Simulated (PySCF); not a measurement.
**C4H14F4N2Zr (trans-Zr(NHMe2)2F4): density, localisation and related maps**

Input

```
{"job": {"kind": "uv", "xc": "CAM-B3LYP", "basis": "def2-SVPD", "ip": false, "nstates": 10}, "charge": 0, "multiplicity": 1}
Zr    -0.377071    -0.448762    -0.027839
N     -0.362707    -0.100135     2.332562
C     -1.697423     0.275767     2.792613
C      0.679729     0.818279     2.778682
H     -0.156203    -1.049450     2.647299
H     -2.429309    -0.481879     2.474571
H     -1.972459     1.240137     2.342904
H     -1.745844     0.368151     3.892011
H      0.688206     0.929128     3.877348
H      1.657732     0.452593     2.439732
H      0.502975     1.801450     2.320975
N      0.120905    -0.167719    -2.341718
C      0.670087    -1.397625    -2.904314
C      0.934271     1.008950    -2.628046
H     -0.829230    -0.031608    -2.690460
H     -0.008217    -2.238655    -2.696991
H      1.639347    -1.604781    -2.428648
H      0.817366    -1.325588    -3.996175
H      1.060941     1.167948    -3.713200
H      0.465474     1.895170    -2.179125
H      1.921677     0.874972    -2.165431
F      1.576455    -0.485864    -0.069257
F     -2.059841    -0.767768    -0.977956
F     -0.707052     1.473403     0.144121
F     -0.499769    -2.242363     0.746944
```

Launched as:

```sh
OMP_NUM_THREADS=2 python probes_run.py task.json out
```

Geometry: PBE0-D3(BJ)/def2-SVP; core potentials replace the inner electrons of Zr.

These are results of PySCF 2.14.0, CAM-B3LYP/def2-SVPD, SCF density, gas phase, scalar-relativistic core potentials on the heavy atoms, not measurements.

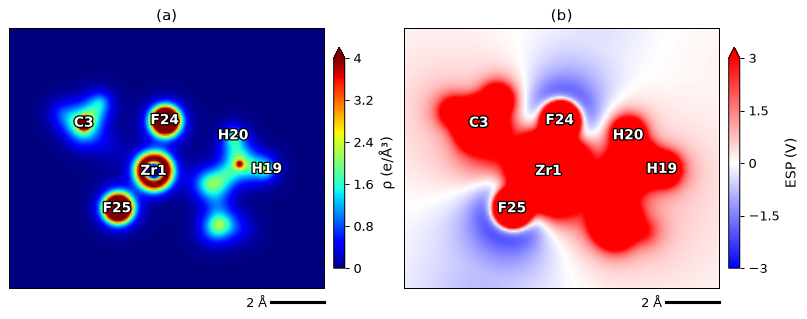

Figure 1. (a) electron density; (b) electrostatic potential on the plane of atoms F24, Zr1 and F25.

**Read the bonding off the picture.**

- Atoms in the plane: Zr, C, H and F.
- Zr–F (1.96 Å): ρ is about 0.81 e/Å³ halfway.
- In this plane, outside the dense part of the molecule, the potential is most negative (−2.0 V) near F25.

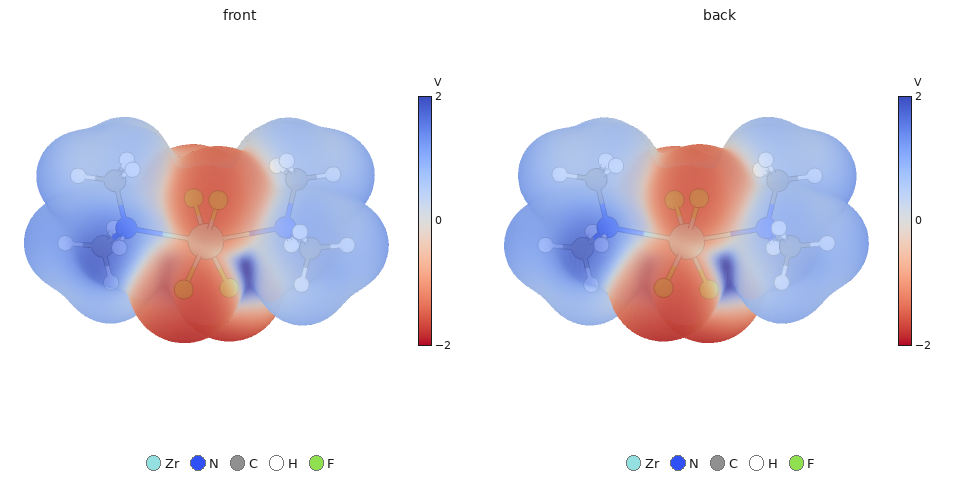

Figure 2. The molecular electrostatic potential painted on the density surface at 0.002 e/bohr³, seen from the front and from behind; the colour scale runs from red (negative) to blue (positive).

**Where is the surface potential most negative and most positive?**

The most negative region (about −1.8 V) lies over F23 and F25, the most positive (about +1.8 V) over Zr1, H5 and H15.

Run time: the TDDFT CAM-B3LYP/def2-SVPD run behind this (25 atoms in its input) took 2.3 min (wall time) on 2 threads of Intel Xeon 6975P-C, with a peak memory of 3.2 GiB. The host was shared with other jobs, which can slow a run.
